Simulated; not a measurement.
Geometry relaxation of AcNi2Si2 (part 1 of 2)

- system: AcNi2Si2 (I4/mmm, 5 atoms in the cell)
- method: DFT PBE, scalar-relativistic, plane waves, PAW, spin-polarised

The structure was built on a prototype by a generator; it need not be a known phase. It belongs to a series of runs on one base structure; here: volume 17.736 Å³/atom. Figures and captions count atoms from 1; the log counts them from 0 in places.

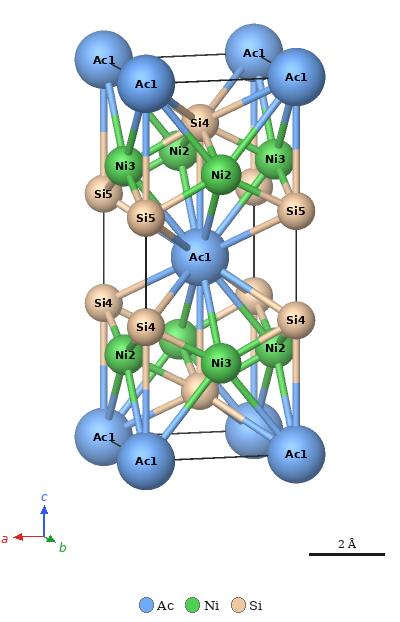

Fig. 1: The input geometry (ball-and-stick view of the cell 2 times as large as that of the calculation, set on its symmetry axes, seen at an oblique angle; atoms are numbered from 1 in the order of the input).

The input
```yaml
crystal:
  lattice:
    - [-2.0839864559, 2.0839864559, 5.1046499174]
    - [2.0839864559, -2.0839864559, 5.1046499174]
    - [2.0839864559, 2.0839864559, -5.1046499174]
  atoms:
    - { symbol: Ac, position: [0.0, 0.0, 0.0] }
    - { symbol: Ni, position: [0.75, 0.25, 0.5], spin: 0.05 }
    - { symbol: Ni, position: [0.25, 0.75, 0.5], spin: 0.05 }
    - { symbol: Si, position: [0.3551694005, 0.3551694005, 0.0] }
    - { symbol: Si, position: [0.6448305995, 0.6448305995, 0.0] }
basis:
  ecutwfc: 600
  ecutrho_ratio: 5
kpoints:
  mp_grid: { grid: [8, 8, 8] }
hamiltonian:
  xc: pbe
scf:
  occupations: { method: gaussian, width: 0.05 }
output:
  forces: true
  stress: true
  eigenvalues: true
  populations: true
magnetization:
  spin_polarized: true
relax:
  f_tol: 0.01
  max_steps: 40
  cell: { stress_tol: 0.1, fix: [volume] }
```

Run on 4 threads of Intel Xeon @ 2.50GHz (Skylake/Cascade Lake), 128 GiB of memory available, shared host.

Run as:
```bash
dft run input.yaml --threads 4 --pin off --max-ram 8192MiB --backend cpu --events-out ev --progress --plain --runs-dir out
```

The program's output
```
Ac: projections on atomic orbitals take those of the free atom [Xe 4f14] 5d10 5f0 6s2 6p6 6d1 7s2, of charge +0.00 (hamiltonian.pseudopotentials.projection_atoms); the dataset's partial waves leave at most 8.6e-6 of an orbital's norm unspanned inside its sphere
Engine: dft, x86_64-unknown-linux-gnu
Pseudopotentials: kind: paw
Pseudopotential: Ac, paw, valence charge 21, recommended cutoff 590 eV (normal), Ac.paw
Pseudopotential: Ni, paw, valence charge 18, recommended cutoff 420 eV (normal), Ni.paw
Pseudopotential: Si, paw, valence charge 4, recommended cutoff 420 eV (normal), Si.paw
Functional definition: PBE
  parameter kappa = 0.804
  parameter beta = 0.06672455060314922
  exchange = pbe_x(kappa = kappa, mu = beta*pi^2/3)
  correlation = pbe_c(beta = beta)
Crystal: 5 atoms, lattice volume = 88.678 Å³
Basis set: ecut = 600 eV, 3033 PW (Γ), exchange–correlation on 108×108×108 points (8 copies of the dense FFT grid, shifted against one another)
Bands: 40, of which v1, the nominal top of the filled ones, is band 33 counted from 1 (32 counted from 0)
Symmetry: 16 space group operations
Space group: I4/mmm (ITA 139), of the structure as read, at distance tolerance 4.5e-5 Å
Magnetic group: BNS 139.531 (UNI 1191), of the structure as read, at distance tolerance 4.5e-5 Å
k-points: 59 of 512
Non-local potential: Ac, projectors of the file, l = 0: 3, l = 1: 3, l = 2: 3, l = 3: 3
Non-local potential: Ni, projectors of the file, l = 0: 3, l = 1: 2, l = 2: 3, l = 3: 1
Non-local potential: Si, projectors of the file, l = 0: 2, l = 1: 2, l = 2: 2
PAW form: soft (Blöchl's): semilocal exchange-correlation on the pseudo side does not see the compensation charge
PAW one-centre angular grid: Ac, 590 points (default); XC on 64 Gauss nodes
PAW one-centre angular grid: Ni, 590 points (default); XC on 64 Gauss nodes
PAW one-centre angular grid: Si, 110 points (default); XC on 64 Gauss nodes
Initial density: superposition of atomic densities (chi_scale 0.1, normalization cell, long waves kept (reshape's long-wave potential 0.00 eV rms))
Starting moments: Σ|m| = 0.1 μB on 2 of 5 sites
Initial wavefunctions: pseudopotential atomic-orbital guess
Functional: x = pbe(κ = 0.804, μ = 0.2195149727645171), c = pbe(β = 0.06672455060314922)
SCF iter   1: F=—  HF=-28992.260732 eV  |F-HF|=—  |Δ(HF+E_count)|=         —  Δρ=9.09e-2 (↑8.73e-2 ↓9.09e-2)  dr2=2.32e1  dr2_m=5.06e-3  M=0.149 μB ∫|m|=0.151 μB  β_m=0.30  ethr=3.10e-3  ⟨swp⟩=11.0  Hψ=25008  notcnv=0  defer=11
Mixer restart at iter 1: flushing history
preconditioner: auto → Kerker (q_TF=auto, 2.591 Å⁻¹)  [metal: Δε(μ)=0.001 eV  Ē_g=7.636 eV  σ=0.050 eV  W_gap=0.01  n_scr=32 (ndim 8)  ℏωp=24.0 eV  f_vac=0.000  D(μ)=7.44/eV (n_scr^D=102)]
spin=Collinear: Kerker preconditioning applied to the charge; magnetization (m = ρ↑ − ρ↓) channel mixes plain (no charge-response kernel on spin).
SCF iter   2: F=—  HF=-28985.515920 eV  |F-HF|=—  |Δ(HF+E_count)|=    6.74e0  Δρ=2.36e-2 (↑2.36e-2 ↓2.31e-2)  dr2=1.02e0  dr2_m=1.34e-4  M=0.113 μB ∫|m|=0.118 μB  β_m=0.27  ethr=3.10e-3  ⟨swp⟩=4.0  Hψ=12425  notcnv=0  defer=236
SCF iter   3: F=—  HF=-28986.624138 eV  |F-HF|=—  |Δ(HF+E_count)|=    1.11e0  Δρ=1.15e-2 (↑1.14e-2 ↓1.15e-2)  dr2=3.84e-1  dr2_m=4.77e-5  M=0.107 μB ∫|m|=0.112 μB  β_m=0.56  ethr=1.57e-3  ⟨swp⟩=2.3  Hψ=7877  notcnv=0  defer=252
SCF iter   4: F=—  HF=-28988.452474 eV  |F-HF|=—  |Δ(HF+E_count)|=    1.83e0  Δρ=2.15e-2 (↑1.84e-2 ↓2.15e-2)  dr2=1.15e0  dr2_m=2.17e-3  M=0.055 μB ∫|m|=0.067 μB  β_m=0.35  ethr=5.91e-4  ⟨swp⟩=3.5  Hψ=9026  notcnv=0  defer=252  recentre
SCF iter   5: F=—  HF=-28988.295461 eV  |F-HF|=—  |Δ(HF+E_count)|=   1.57e-1  Δρ=5.42e-3 (↑4.93e-3 ↓5.42e-3)  dr2=9.54e-2  dr2_m=2.40e-4  M=0.065 μB ∫|m|=0.070 μB  β_m=0.75  ethr=5.91e-4  ⟨swp⟩=2.9  Hψ=6962  notcnv=0  defer=252
SCF iter   6: F=—  HF=-28989.014637 eV  |F-HF|=—  |Δ(HF+E_count)|=         —  Δρ=3.14e-3 (↑2.71e-3 ↓3.14e-3)  dr2=2.98e-2  dr2_m=4.27e-5  M=0.001 μB ∫|m|=0.004 μB  β_m=0.75  ethr=1.47e-4  ⟨swp⟩=3.4  Hψ=9895  notcnv=0  defer=246
Mixer restart at iter 6: flushing history
SCF iter   7: F=—  HF=-28989.022109 eV  |F-HF|=—  |Δ(HF+E_count)|=   7.47e-3  Δρ=4.04e-3 (↑4.04e-3 ↓3.84e-3)  dr2=2.84e-2  dr2_m=8.28e-6  M=0.001 μB ∫|m|=0.002 μB  β_m=0.42  ethr=4.58e-5  ⟨swp⟩=3.0  Hψ=9057  notcnv=0  defer=246
SCF iter   8: F=—  HF=-28989.014990 eV  |F-HF|=—  |Δ(HF+E_count)|=   7.12e-3  Δρ=5.45e-4 (↑5.45e-4 ↓5.42e-4)  dr2=2.66e-3  dr2_m=8.18e-6  M=0.001 μB ∫|m|=0.002 μB  β_m=0.65  ethr=4.37e-5  ⟨swp⟩=2.0  Hψ=6820  notcnv=0  defer=246
SCF iter   9: F=—  HF=-28989.013948 eV  |F-HF|=—  |Δ(HF+E_count)|=   1.04e-3  Δρ=6.18e-4 (↑6.16e-4 ↓6.18e-4)  dr2=7.32e-4  dr2_m=1.50e-8  M=0.000 μB ∫|m|=0.000 μB  β_m=0.82  ethr=4.09e-6  ⟨swp⟩=2.1  Hψ=7207  notcnv=0  defer=244
SCF iter  10: F=—  HF=-28989.014198 eV  |F-HF|=—  |Δ(HF+E_count)|=   2.50e-4  Δρ=1.13e-4 (↑1.13e-4 ↓9.91e-5)  dr2=4.16e-5  dr2_m=6.40e-8  M=0.000 μB ∫|m|=0.000 μB  β_m=0.85  ethr=1.13e-6  ⟨swp⟩=2.0  Hψ=6805  notcnv=0  defer=244
SCF iter  11: F=—  HF=-28989.014192 eV  |F-HF|=—  |Δ(HF+E_count)|=   6.28e-6  Δρ=2.05e-5 (↑2.05e-5 ↓2.03e-5)  dr2=1.23e-6  dr2_m=1.87e-10  M=0.000 μB ∫|m|=0.000 μB  β_m=0.93  ethr=6.41e-8  ⟨swp⟩=2.0  Hψ=8137  notcnv=0  defer=244
SCF iter  12: F=—  HF=-28989.014192 eV  |F-HF|=—  |Δ(HF+E_count)|=   1.43e-8  Δρ=1.35e-5 (↑1.29e-5 ↓1.35e-5)  dr2=5.63e-7  dr2_m=8.77e-11  M=0.000 μB ∫|m|=0.000 μB  β_m=0.95  ethr=1.89e-9  ⟨swp⟩=2.0  Hψ=6933  notcnv=0  defer=244
SCF iter  13: F=—  HF=-28989.014192 eV  |F-HF|=—  |Δ(HF+E_count)|=   1.59e-8  Δρ=4.75e-6 (↑4.75e-6 ↓4.74e-6)  dr2=6.57e-8  dr2_m=5.41e-12  M=0.000 μB ∫|m|=0.000 μB  β_m=0.97  ethr=8.66e-10  ⟨swp⟩=2.2  Hψ=6089  notcnv=0  defer=244
SCF iter  14: F=-28989.014192 eV  HF=-28989.014192 eV  |F-HF|=4.78e-9  |Δ(HF+E_count)|=   4.82e-9  Δρ=1.28e-6 (↑1.24e-6 ↓1.28e-6)  dr2=5.38e-9  dr2_m=1.37e-12  M=0.000 μB ∫|m|=0.000 μB  ethr=1.01e-10  ⟨swp⟩=11.8  Hψ=23309  notcnv=0
WARN: the starting moments were not kept: the SCF closed with an absolute magnetisation of 5.6e-6 μB, where they sum to 0.1 μB in size (2 sites). That is at most 0.1 of that sum. Measured as dr2_m measures the in/out step, that magnetisation stands 3.3e-12 eV from none, at or under the dr2_threshold of 1.0e-7 eV: it is no larger than a step whose dr2_m would equal this threshold. The system may hold no moment; this SCF shows only that its start led to no more than that. To try another start: raise the starting moments (crystal.atoms[].spin, magnetization.per_species, magnetization.initial_magnetization, or on a non-collinear deck that types none of these the spinor_matrix: blocks that start its atoms; where the total moment is fixed, keep their sum and leave initial_magnetization as it is; typed ones take the place of any that the run laid by itself, positive ones on a crystal's lanthanoids without a Hubbard term where scf.initial_density.shell_occupations: [] is typed) or, if the notice of its spin-set hold's release reads "site moments contracting" or "site moments show no strong build", lengthen the hold (scf.mixing.spin_hold: { on: { confirm: 4 } }). Each may lead to a state that holds a moment. A second SCF, from the converged charge density, with the starting moments and any scf.initial_density.shell_occupations laid on it anew, would have followed, and was not run: the deck does not ask for one (magnetization.retry_lost_moments is false, the default). To let it run, set magnetization.retry_lost_moments: true and run the deck again, where that key's refused combinations let it; where memory then withholds it, that run's warning says so.
SCF 1 converged in 14 iterations: F = -28989.014192 eV  dr2 = 5.38e-9
  greatest PAW one-centre occupation: 1.001 electrons in one spin orbital (limit 2), on the Ni atom at site 2 (counted from 0), in its partial waves of l = 1
relax step   1: F+E_penalty+E_count = -28989.01419220 eV  Δ(F+E_penalty+E_count) = +0.000e0 eV  max|allowed force component| = 8.600e-3 eV/Å  Δτ_max = 0.0000 Å  P = +0.037 GPa  Ω = 88.678 Å³  fix = [volume]  reactions: volume +0.037 GPa  (14 SCF iters, dr2 threshold 1.00e-7 eV, accepted)
Initial density: handed on by an earlier stage of this run
Starting moments: Σ|m| = 0.1 μB on 2 of 5 sites; this step starts from the density that it was given
Initial wavefunctions: pseudopotential atomic-orbital guess (no wavefunctions were taken with the density)
iter 1 solved again at ethr=8.00e-8 eV; its pass at ethr=3.10e-3 eV (dr2=5.20e-5 eV) is discarded
SCF iter   1: F=—  HF=-28989.014279 eV  |F-HF|=—  |Δ(HF+E_count)|=         —  Δρ=6.19e-7 (↑5.60e-7 ↓6.19e-7)  dr2=1.22e-9  dr2_m=1.91e-12  M=0.000 μB ∫|m|=0.000 μB  β_m=0.65  ethr=8.00e-8  ⟨swp⟩=4.1  Hψ=41880  notcnv=0
eigensolver tolerance schedule: the retry pair's looser diagonalisation over-reported the residual by 42763.71 of it (diagonalisation noise at an unbounded share of the residual, at the tolerance the schedule requests for it); recorded, not acted on — ethr = c·dr2/N_el stays at c = 1.0e-1
preconditioner: auto → Kerker (q_TF=auto, 2.122 Å⁻¹)  [metal: Δε(μ)=0.036 eV  Ē_g=7.980 eV  σ=0.050 eV  W_gap=0.38  n_scr=10 (ndim 8)  ℏωp=24.0 eV  f_vac=0.000  D(μ)=3.62/eV (n_scr^D=32)]
spin=Collinear: Kerker preconditioning applied to the charge; magnetization (m = ρ↑ − ρ↓) channel mixes plain (no charge-response kernel on spin).
SCF iter   2: F=—  HF=-28989.014192 eV  |F-HF|=—  |Δ(HF+E_count)|=   8.70e-5  Δρ=8.05e-7 (↑8.05e-7 ↓7.60e-7)  dr2=1.15e-9  dr2_m=9.27e-13  M=0.000 μB ∫|m|=0.000 μB  β_m=0.30  ethr=1.87e-12  ⟨swp⟩=4.4  Hψ=15823  notcnv=0
SCF iter   3: F=—  HF=-28989.014192 eV  |F-HF|=—  |Δ(HF+E_count)|=  5.02e-10  Δρ=1.65e-7 (↑1.65e-7 ↓1.56e-7)  dr2=7.72e-11  dr2_m=9.30e-13  M=0.000 μB ∫|m|=0.000 μB  β_m=0.53  ethr=1.77e-12  ⟨swp⟩=2.0  Hψ=6232  notcnv=0
SCF iter   4: F=—  HF=-28989.014192 eV  |F-HF|=—  |Δ(HF+E_count)|=    0.00e0  Δρ=1.90e-7 (↑1.57e-7 ↓1.90e-7)  dr2=1.02e-10  dr2_m=4.72e-13  M=0.000 μB ∫|m|=0.000 μB  β_m=0.53  ethr=1.00e-12  ⟨swp⟩=2.0  Hψ=6060  notcnv=0
SCF iter   5: F=—  HF=-28989.014192 eV  |F-HF|=—  |Δ(HF+E_count)|=  7.28e-11  Δρ=3.00e-7 (↑2.91e-7 ↓3.00e-7)  dr2=3.24e-10  dr2_m=7.23e-14  M=0.000 μB ∫|m|=0.000 μB  β_m=0.74  ethr=1.00e-12  ⟨swp⟩=1.2  Hψ=4745  notcnv=0
SCF iter   6: F=-28989.014192 eV  HF=-28989.014192 eV  |F-HF|=1.82e-11  |Δ(HF+E_count)|=  2.91e-11  Δρ=8.64e-8 (↑8.15e-8 ↓8.64e-8)  dr2=2.55e-11  dr2_m=1.10e-14  M=0.000 μB ∫|m|=0.000 μB  ethr=1.00e-12  ⟨swp⟩=3.9  Hψ=17123  notcnv=0
the starting moments were not kept: the SCF closed with an absolute magnetisation of 4.3e-7 μB, where they sum to 0.1 μB in size (2 sites). That is at most 0.1 of that sum. Measured as dr2_m measures the in/out step, that magnetisation stands 2.2e-14 eV from none, at or under the dr2_threshold of 2.0e-10 eV: it is no larger than a step whose dr2_m would equal this threshold.
SCF 2 converged in 6 iterations: F = -28989.014192 eV  dr2 = 2.55e-11
relax step   2: F+E_penalty+E_count = -28989.01419221 eV  Δ(F+E_penalty+E_count) = -4.307e-9 eV  max|allowed force component| = 8.611e-3 eV/Å  Δτ_max = 0.0000 Å  P = +0.036 GPa  Ω = 88.678 Å³  fix = [volume]  reactions: volume +0.036 GPa  stress off target by 5.89e-3 GPa on what of the cell is left free  SCF on the basis re-selected at this cell (its energy is not comparable with the rows above)  (6 SCF iters)
```

Run time: the PBE fixed-volume relaxation behind this (5 atoms in its input) took 37 s (wall time) on 4 threads of Intel Xeon Platinum 8259CL (Skylake/Cascade Lake). The machine was shared, and the program was a development build.
